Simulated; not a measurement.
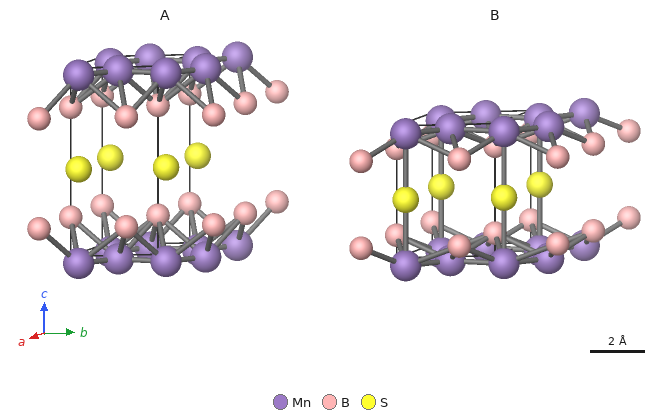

Two geometries of a crystal of Mn2B2S (a generated structure, set up in P-6m2) (coarse preliminary run), drawn at one scale. One is the start of a relaxation, the other its converged end. Style: ball-and-stick. Shown: the cell of the calculation, repeated 2 × 2 × 1 with one cell outlined, slightly off an axis.

Computed with an electronic-structure code, DFT PBE, scalar-relativistic, plane waves, PAW. Set-up: plane-wave cutoff 420 eV; k-point mesh 6 × 6 × 4; occupations gaussian; smearing width 0.1 eV; collinear spin; cell and atoms relaxed; force threshold 0.04 eV/Å; at most 70 steps.

Which one is relaxed?

Structure B is the relaxed one. The largest moves relative to the cell, 0.18 Å, are those of B atoms. Mn and S stay in place. The volume changes by −11.2 %, with a = b 3.291 → 3.704 Å (+12.5 %), c 7.072 → 4.958 Å (−29.9 %). Some distances before and after: B–B 2.938 → 1.694 Å, Mn–S 3.536 → 2.479 Å, Mn–Mn 1.900 → 2.138 Å, B–Mn 2.401 → 2.300 Å. New near contacts form: B–B (2.94 → 1.69 Å), Mn–S (3.54 → 2.48 Å). Bond angles that change, for instance: Mn–B–Mn 104.6° → 136.8°, Mn–B–Mn 86.5° → 107.3°. The space group stays P-6m2 (No. 187). The energy falls by 830 meV per atom in 9 accepted moves (11 points after the start). The largest force component goes from 0.099 to 0.0035 eV/Å. The pressure goes from 5.79 to 0.21 GPa. The SCF was repeated twice at an unchanged geometry on a basis and grid sized afresh for the cell, which shifted the energy by 5.4 meV per atom at most. The program noted that the starting moments weren't kept. The run may lie on a higher electronic state than the lowest, so the end point isn't shown to be the ground-state structure.

Timing: the PBE cell relaxation behind this (5 atoms in its input) took 2.8 min of wall time on one thread of AMD EPYC 7R43 (Zen 3), with a peak memory of 0.42 GiB. The command was `dft run input.yaml --threads 1 --pin off --max-ram 2560MiB --backend cpu --events-out ev --progress --plain --runs-dir out`. The host was shared, and the program was a development build.
